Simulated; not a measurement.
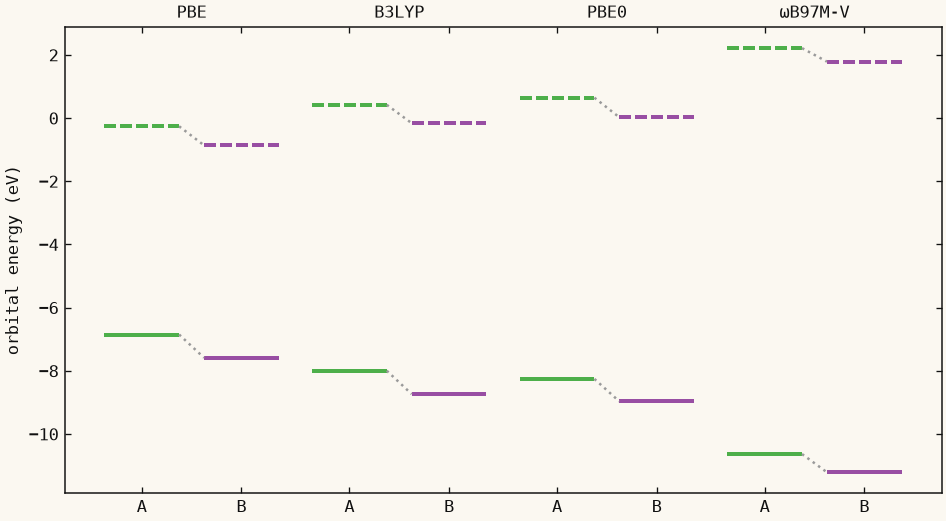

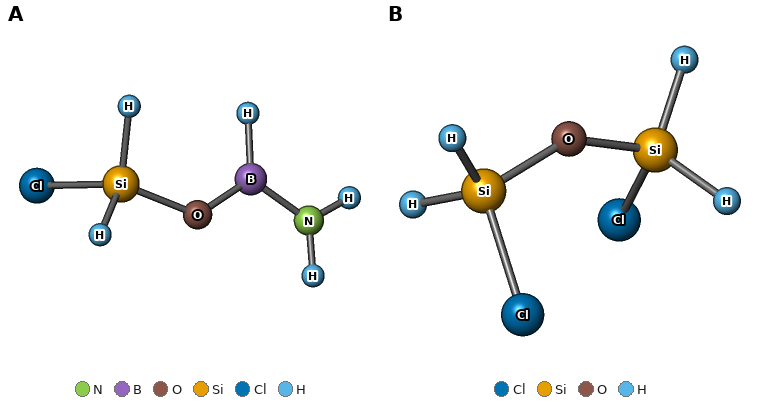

One change: A, BSiNH₅OCl (SMILES NBO[SiH2]Cl), becomes B, Si₂H₄OCl₂ (SMILES Cl[SiH2]O[SiH2]Cl). BNH₃ (bound through B) on O is replaced by SiH₂Cl (bound through Si). HOMO (solid) and LUMO (dashed) computed in def2-TZVPP at PBE0-D4/def2-TZVP geometries, both minima by their frequencies, gas phase. Empty levels above zero depend strongly on the basis.

What does the change do to HOMO and LUMO?

Answer. PBE: the HOMO falls by 0.73 eV, the LUMO falls by 0.60 eV, and the separation goes from 6.59 to 6.73 eV. B3LYP: the HOMO falls by 0.74 eV, the LUMO falls by 0.58 eV, and the separation goes from 8.42 to 8.58 eV. PBE0: the HOMO falls by 0.71 eV, the LUMO falls by 0.62 eV, and the separation goes from 8.90 to 9.00 eV. ωB97M-V: the HOMO falls by 0.58 eV, the LUMO falls by 0.43 eV, and the separation goes from 12.85 to 13.00 eV.

Do the functionals agree on the effect?

Answer. They agree on the direction for both levels; the HOMO shift lies between −0.74 and −0.58 eV and the LUMO shift between −0.62 and −0.43 eV, while the separations themselves differ by up to 6.3 eV between functionals.

Caveats: one conformer of each flexible molecule.
